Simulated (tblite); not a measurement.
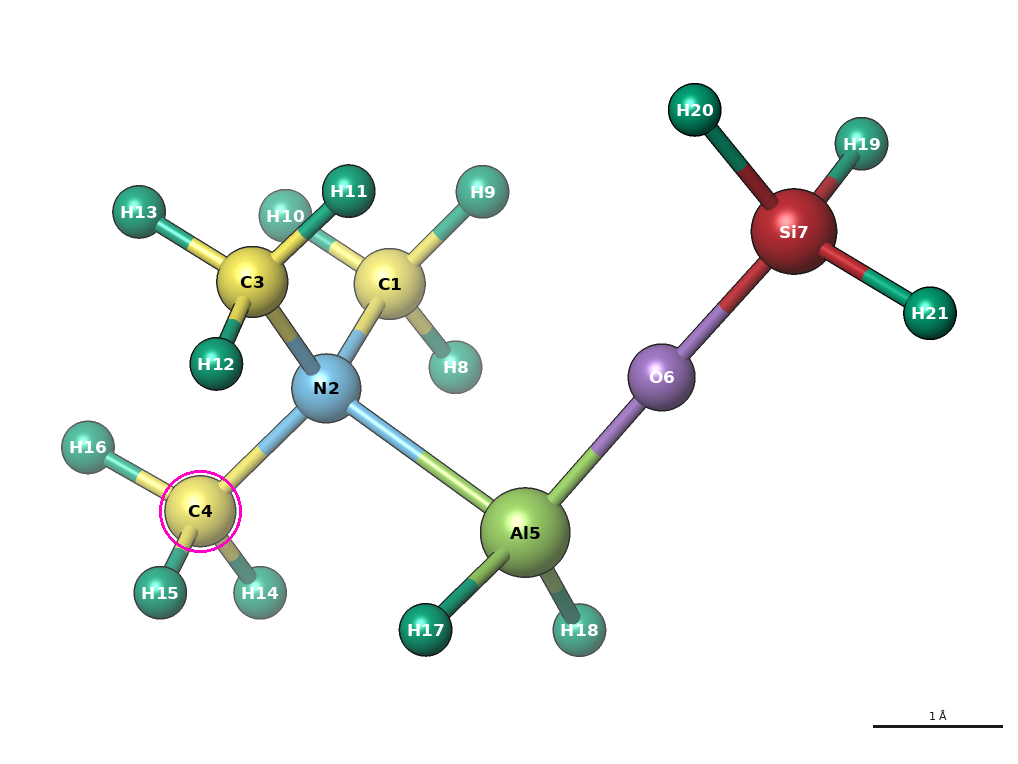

Orthographic view. Distant atoms are faded towards the background colour. The geometry was computed by an optimisation with GFN2-xTB. A GFN2-xTB frequency run at this geometry shows a minimum.

Question: Which atoms are bonded to the circled atom?

Answer: The circled atom is C4; it is bonded to N2, H14, H15, H16.

Question: Which two atoms are farthest apart in space?

Answer: H16 and H21, 7.51 Å.

Question: Of C4 and H14, which is nearer the viewer?

Answer: C4; the bond to H14 points away from the viewer, so it looks shorter than its 1.09 Å.

Question: What is the shortest path along bonds from the circled atom to H21?

Answer: C4–N2–Al5–O6–Si7–H21, 5 bonds; through space the two are 6.64 Å apart.

Cost: the GFN2-xTB harmonic vibrations run behind this (21 atoms in its input) needed 0.91 s (wall time) on one thread of Arm Neoverse V1, with a peak memory of 0.18 GiB. The host was shared with other jobs, which can slow a run.
